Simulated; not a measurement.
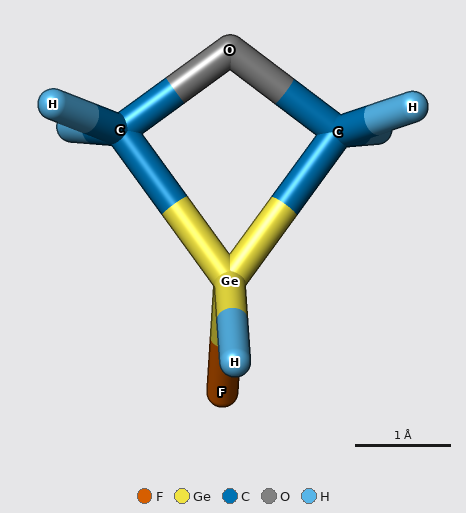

Fig. 1: The structure (stick view, seen at a tilt). Sticks mark near contacts. Bond lengths as drawn: C–Ge 1.97 Å, C–H 1.09 to 1.10 Å, C–O 1.43 Å, F–Ge 1.74 Å and Ge–H 1.54 Å.

# Single-point calculation, with input and output: C₂H₅FGeO

System: C₂H₅FGeO, multiplicity 2, SMILES [F][GeH]1[CH2]O[CH2]1.
Method: UKS r2SCAN0-d3bjatm/aug-cc-pVTZ.

The geometry comes from this level: PBE0-D4/def2-TZVP.

Input file
```yaml
crystal:
  periodic: [false, false, false]
  atoms:
    - {symbol: F, position_ang: [-2.279977, 0.880210, 0.012541]}
    - {symbol: Ge, position_ang: [-0.729937, 0.414628, 0.661566]}
    - {symbol: C, position_ang: [0.008931, -1.268536, -0.050025]}
    - {symbol: O, position_ang: [1.149948, -0.557070, -0.546008]}
    - {symbol: C, position_ang: [0.820952, 0.836286, -0.479609]}
    - {symbol: H, position_ang: [-0.815395, 0.753502, 2.159257]}
    - {symbol: H, position_ang: [0.316747, -2.059070, 0.637009]}
    - {symbol: H, position_ang: [-0.588485, -1.700127, -0.860540]}
    - {symbol: H, position_ang: [1.655040, 1.409913, -0.070999]}
    - {symbol: H, position_ang: [0.545377, 1.239063, -1.460393]}
basis:
  gaussian: {orbitals: aug-cc-pVTZ, fitting: {mean_field: cc-pVTZ-jkfit}}
magnetization: {spin_polarized: true, initial_magnetization: 1}
hamiltonian: {xc: {name: r2SCAN0}, dispersion: d3bjatm}
accuracy: high
scf: {lower_state_search: light}
```

Hardware: 4 threads of Intel Xeon, 15 GiB of memory available, shared host.

Run as:
```bash
dft run in.yaml --threads 4 --pin off --events-out ev --progress --plain --max-ram 10444MiB
```

Log
```
Error: a molecule whose nuclei and cores have a total charge of 66 cannot have a net charge of 0 together with 1 unpaired electrons
```

What the run reported

| quantity | value |
| --- | --- |
| outcome | refused by the program |

Diagnosis

A setting was made wrong on purpose: the charge and multiplicity don't fit the number of electrons. The program refused the input: “a molecule whose nuclei and cores have a total charge of 66 cannot have a net charge of 0 together with 1 unpaired electrons”

The run behind this (10 atoms in its input) lasted 0.05 s of wall time on 4 threads of Intel Xeon 6975P-C. The machine was shared, so the time is rough. The program was a development build.
